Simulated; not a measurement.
# Generalised stacking fault on (112) of a Nb-Li solid solution (54 atoms): cost and accuracy of settings, part 3 of 3

Aim: see how far forces, energy and pressure of generalised stacking fault on (112) of a Nb-Li solid solution (54 atoms) move when the settings change, and what each change costs. A setting counts as converged where the r.m.s. difference of forces stays under 1 % of the r.m.s. force.

Kohn-Sham DFT, PBE, PAW (set soft_2), plane waves.

The cell: 30 Nb and 24 Li. The cell is under 6 Å thick along one periodic direction. The host structure and its lattice constant were typed by rule, without a check against the phase diagram.

So far. Step 8 (Support functions medium): Forces differ from the reference by 1.0 meV/Å r.m.s., 0.20 % of their size, well within a tolerance of 1 %; the energy by -0.54 meV/atom. It took 2.9 min and 18 cycles; the reference's time can't be set against it, since the two runs asked for unlike analyses. Step 9 (With total_charge = -1): Forces differ from the reference by 6.3 meV/Å r.m.s., 1.2 % of their size.

### Step 10. What each setting buys

Differences are against the plane-wave reference (Kohn-Sham DFT, PBE, PAW (set soft_2), plane waves), whose r.m.s. force component is 0.518 eV/Å. Energies are set beside the reference only for runs with its functional, potentials and electron count. The program adds a Pulay correction for the finite basis to its stress, so pressure follows the cutoff otherwise than in a code without one. Times are for 4 threads of Arm Neoverse V1, shared host. The reference's time includes the DOS and grids, which some other runs skip.

| run | Δ force, r.m.s. (meV/Å) | share of r.m.s. force (%) | Δ energy (meV/atom) | Δ pressure (GPa) | cycles | time | host memory (GiB) |
| --- | --- | --- | --- | --- | --- | --- | --- |
| reference | - | - | - | - | 9 | 2 min | 4.5 |
| rPW86 exchange with PBE correlation+rVV10 | 68.6 | 13.2 | - | 0.901 | 10 | 2.1 min | 4.9 |
| functional RPBE | 23.1 | 4.45 | - | 1.71 | 9 | 1.8 min | 4.5 |
| cutoff 300 eV | 1.24 | 0.238 | 19.3 | -0.0122 | 9 | 70 s | 3.0 |
| spin polarised § | 0.013 | 0.0026 | 0 | 0 | 34 | 7.8 min | 6.5 |
| functional BLYP | 79.6 | 15.4 | - | 2.48 | 10 | 1.8 min | 4.6 |
| support functions medium | 1.04 | 0.201 | -0.541 | 0.0146 | 18 | 2.9 min | 2.0 |
| total_charge = -1 | 6.27 | 1.21 | - | - | 10 | 2 min | 4.5 |

§ No starting moments were typed, so this run doesn't test for magnetism.

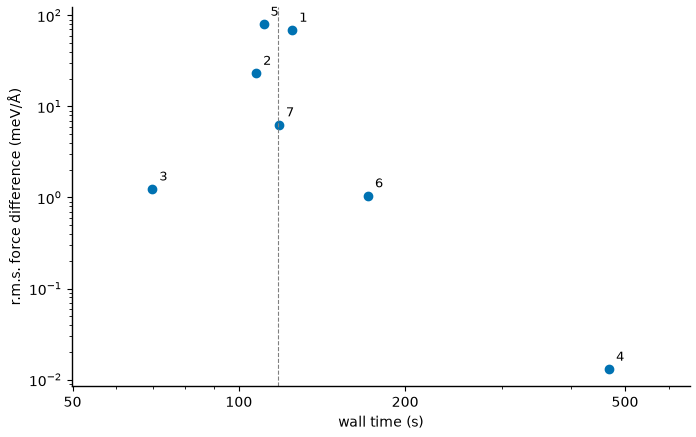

Force difference from the reference against wall time; the dashed line marks the reference's time. Points: 1 rPW86 exchange with PBE correlation+rVV10; 2 functional RPBE; 3 cutoff 300 eV; 4 spin polarised; 5 functional BLYP; 6 support functions medium; 7 total_charge = -1.

### Step 11. The reference in detail

The comparisons rest on this run, so its electronic structure is set out here.

Length of the force by element:

| element | coordination | atoms | mean length of the force (eV/Å) | spread | least | most |
| --- | --- | --- | --- | --- | --- | --- |
| Li | all | 24 | 0.202 | 0.0832 | 0.0837 | 0.387 |
| Nb | all | 30 | 0.910 | 0.765 | 0.131 | 2.43 |

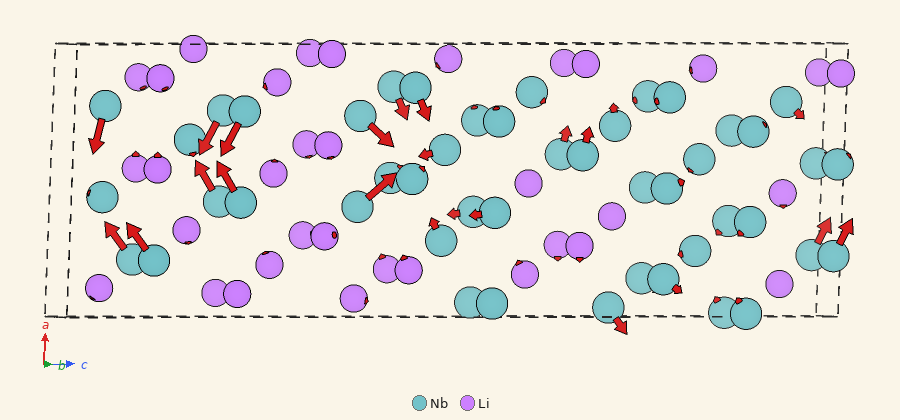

Forces as arrows; the longest in the cell is 2.43 eV/Å. Some periodic images of atoms are drawn too.

States in the cell by windows of 1 eV, zero at the Fermi level; the larger projections on atomic orbitals stand beside the total:

| from (eV) | to (eV) | total | Nb d | Nb s | Li s |
| --- | --- | --- | --- | --- | --- |
| -14 | -6 | 0.0 | 0.0 | 0.0 | 0.0 |
| -6 | -5 | 0.2 | 0.0 | 0.2 | 0.0 |
| -5 | -4 | 4.0 | 0.1 | 3.0 | 0.8 |
| -4 | -3 | 10.1 | 1.6 | 6.1 | 2.2 |
| -3 | -2 | 34.9 | 22.0 | 8.0 | 4.3 |
| -2 | -1 | 58.8 | 48.8 | 4.2 | 4.4 |
| -1 | 0 | 68.2 | 58.1 | 3.2 | 3.7 |
| 0 | 1 | 52.7 | 41.8 | 2.9 | 2.9 |

The stored curve holds about 176 of the 462 electrons; the rest, give or take the few that broadening carries across the Fermi level, lie in deeper levels below its range.

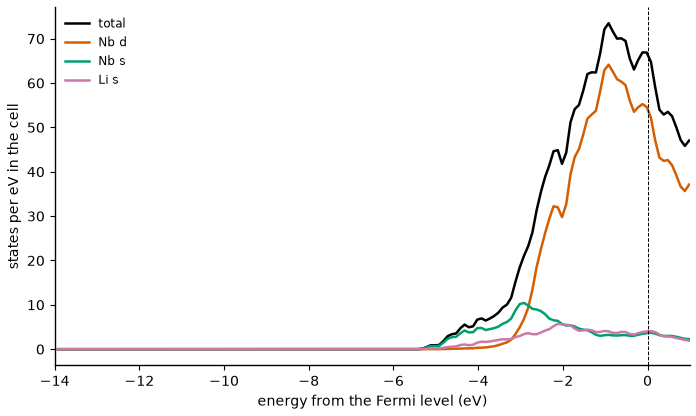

Total and projected density of states, with the broadening of the input.

The levels nearest the highest filled one (over half full), pooled over k-points and spins:

| level less the highest filled one (eV) | occupation |
| --- | --- |
| -0.022 | 1.2 |
| -0.0169 | 1.18 |
| -0.0144 | 1.16 |
| -0.0124 | 1.15 |
| -2.0e-4 | 1.09 |
| 0 | 1.09 |
| 0.0201 | 0.992 |
| 0.0275 | 0.956 |
| 0.0298 | 0.944 |
| 0.035 | 0.918 |
| 0.0361 | 0.913 |
| 0.0426 | 0.881 |

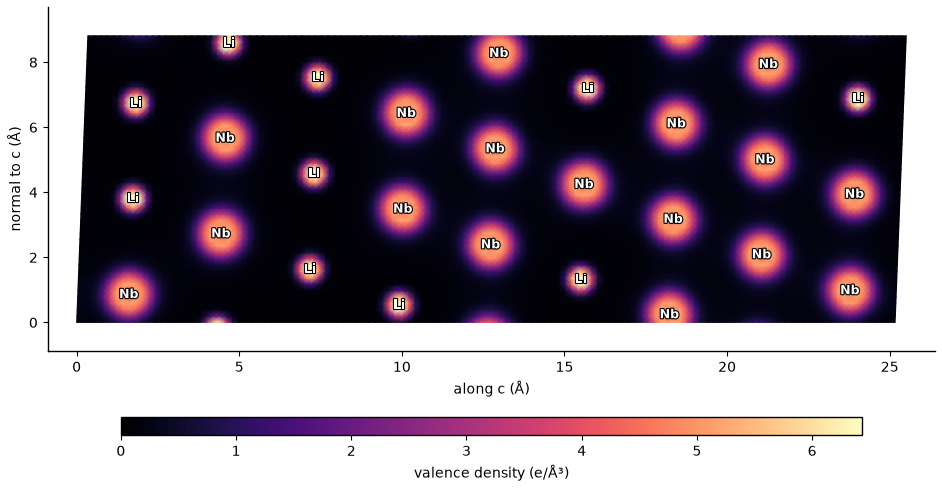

Valence density in the ca plane at fractional y = 0.000, with atoms of Nb and Li within 0.2 Å of it. It is the smooth field of the valence electrons, not physical close to the nuclei. The map starts off the cell's origin, so that atoms lie inside it.

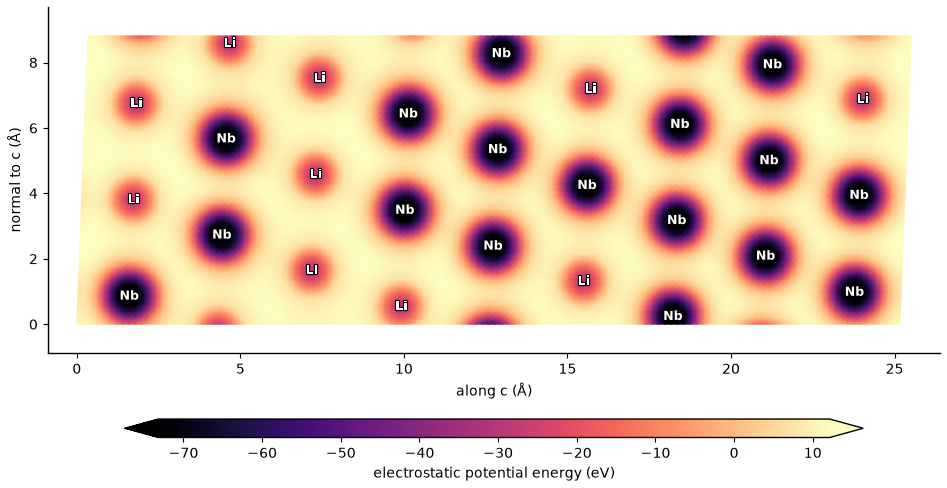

Electrostatic potential energy in the ca plane at fractional y = 0.000, with atoms of Nb and Li within 0.2 Å of it. With pseudopotentials it is smooth inside the atoms' cores, unlike the true potential. The map starts off the cell's origin, so that atoms lie inside it.

Within 0.4 eV of the Fermi level the largest share is Nb d (87 % of the projected weight).

### Step 12. Structure statistics

These statistics describe the geometry on which the runs were made.

Density 4.61 g/cm³, 19.72 Å³ an atom.

Pair distribution functions g(r), in bins of 0.2 Å:

| r (Å) | total | Nb-Nb | Nb-Li | Li-Li |
| --- | --- | --- | --- | --- |
| 2.80 | 0.04 | 0.11 | 0.00 | 0.00 |
| 3.00 | 7.24 | 6.96 | 7.51 | 7.00 |
| 3.20 | 0.00 | 0.00 | 0.00 | 0.00 |
| 3.40 | 3.93 | 4.40 | 3.37 | 4.60 |
| 3.60 | 0.00 | 0.00 | 0.00 | 0.00 |
| 3.80 | 0.00 | 0.00 | 0.00 | 0.00 |
| 4.00 | 0.00 | 0.00 | 0.00 | 0.00 |
| 4.20 | 0.20 | 0.11 | 0.27 | 0.17 |
| 4.40 | 0.00 | 0.00 | 0.00 | 0.00 |
| 4.60 | 0.00 | 0.00 | 0.00 | 0.00 |
| 4.80 | 3.77 | 4.61 | 2.75 | 5.02 |
| 5.00 | 0.20 | 0.22 | 0.18 | 0.23 |
| 5.20 | 0.00 | 0.00 | 0.00 | 0.00 |
| 5.40 | 0.18 | 0.13 | 0.25 | 0.10 |
| 5.60 | 5.44 | 5.25 | 5.63 | 5.20 |
| 5.80 | 1.63 | 1.72 | 1.55 | 1.67 |
| 6.00 | 0.19 | 0.21 | 0.18 | 0.20 |
| 6.20 | 0.00 | 0.00 | 0.00 | 0.00 |
| 6.40 | 0.30 | 0.28 | 0.29 | 0.37 |
| 6.60 | 0.08 | 0.04 | 0.11 | 0.07 |
| 6.80 | 0.87 | 0.84 | 0.92 | 0.80 |
| 7.00 | 0.18 | 0.21 | 0.15 | 0.21 |
| 7.20 | 0.00 | 0.00 | 0.00 | 0.00 |
| 7.40 | 3.01 | 3.02 | 2.98 | 3.06 |
| 7.60 | 3.14 | 3.15 | 3.14 | 3.12 |
| 7.80 | 0.12 | 0.16 | 0.08 | 0.15 |

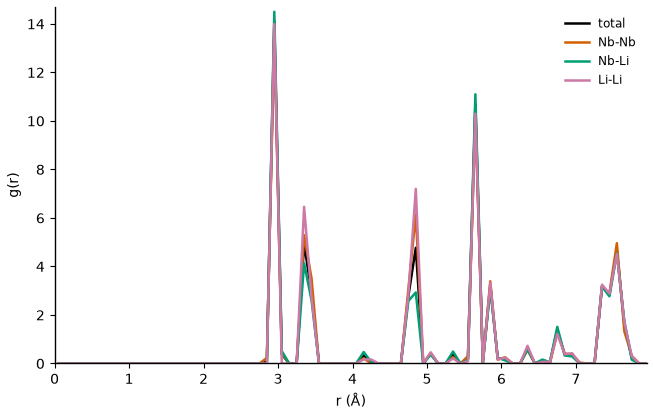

Pair distribution functions.

Local excerpt of 15 atoms (numbers count through the whole input) about Nb23, which bears the longest force; x, y, z are measured from there.

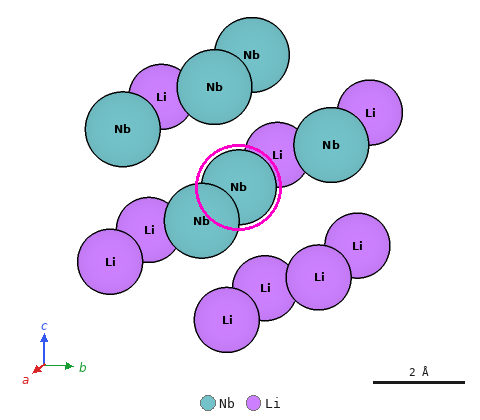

The atoms of the table, within 3.4 Å (arrows a, b, c point along x, y, z); some may hide others; the central atom is ringed.

| atom | x | y | z | distance (Å) | Fx | Fy | Fz (eV/Å) |
| --- | --- | --- | --- | --- | --- | --- | --- |
| Nb23 | 0.00 | 0.00 | 0.00 | 0.00 | 1.65 | 0.08 | 1.78 |
| Li20 | -0.99 | -2.36 | -1.40 | 2.92 | 0.02 | -0.07 | 0.15 |
| Nb26 | 0.97 | -2.38 | 1.39 | 2.92 | 0.22 | 0.00 | 0.21 |
| Nb22 | 2.94 | 0.02 | -0.02 | 2.94 | -1.32 | -0.02 | 1.56 |
| Nb29 | -0.99 | 0.01 | 2.77 | 2.94 | 0.70 | 0.03 | -0.34 |
| Li17 | 0.97 | 0.01 | -2.78 | 2.95 | 0.22 | 0.02 | 0.01 |
| Nb26 | 0.97 | 2.42 | 1.39 | 2.95 | 0.22 | 0.00 | 0.21 |
| Li24 | -2.96 | 0.01 | -0.01 | 2.96 | -0.03 | 0.01 | 0.24 |
| Li20 | -0.99 | 2.44 | -1.40 | 2.98 | 0.02 | -0.07 | 0.15 |
| Li19 | 1.95 | -2.39 | -1.39 | 3.38 | -0.21 | 0.00 | 0.05 |
| Li27 | -1.98 | -2.37 | 1.39 | 3.39 | 0.31 | -0.05 | -0.13 |
| Nb28 | 1.94 | 0.02 | 2.78 | 3.39 | -0.26 | -0.02 | -0.87 |
| Li19 | 1.95 | 2.42 | -1.39 | 3.40 | -0.21 | 0.00 | 0.05 |
| Li27 | -1.98 | 2.43 | 1.39 | 3.43 | 0.31 | -0.05 | -0.13 |
| Li18 | -1.98 | 0.02 | -2.80 | 3.43 | 0.19 | 0.00 | -0.07 |

### Step 13. Summary of results

| Property | Result |
| --- | --- |
| free energy per atom | -2619.5099 eV/atom |
| density | 4.606 g/cm³ |
| pressure | -10.3 GPa |
| r.m.s. force component | 0.5183 eV/Å |
| wall time of the 8 DFT runs | 21 min |

What this shows: No finished run tests a higher cutoff or a denser k-mesh on its own, so convergence there is open, and in a cell without a clear gap sampling can be the largest error. Of the numerical variants, support functions medium (0.20 %) and cutoff 300 eV (0.24 %) stay within 1 % of the reference. Among the changes of functional, dispersion, potentials or spin set against this reference that can be judged, functional BLYP moves the forces most, by 80 meV/Å r.m.s. (15 %). Left aside here: spin polarised (0.013 meV/Å). At 54 atoms the run with support functions medium takes roughly 1.5 times the time of plane waves (whose run also made extra analyses, so the like-for-like ratio is larger), in 18 SCF cycles against 9. Differences between support functions and plane waves include what basis error the plane-wave run still has.

143 levels are partly filled, by over 2 % (on the run's k-points), as in a metal.

What to keep in mind: In the spin-polarised runs the search for a state of lower energy was switched off. The geometry was built by rule, was displaced at random and isn't relaxed at this level: its force components are 0.52 eV/Å r.m.s. The pressure of -10 GPa shows the cell to be stretched for this functional. Charged cells carry a uniform neutralising background, with no correction for images.

[Hosts, paths, dates, database ids (printed as entryN), source tags and the programs' standing remarks are cut or masked in the printed files.]
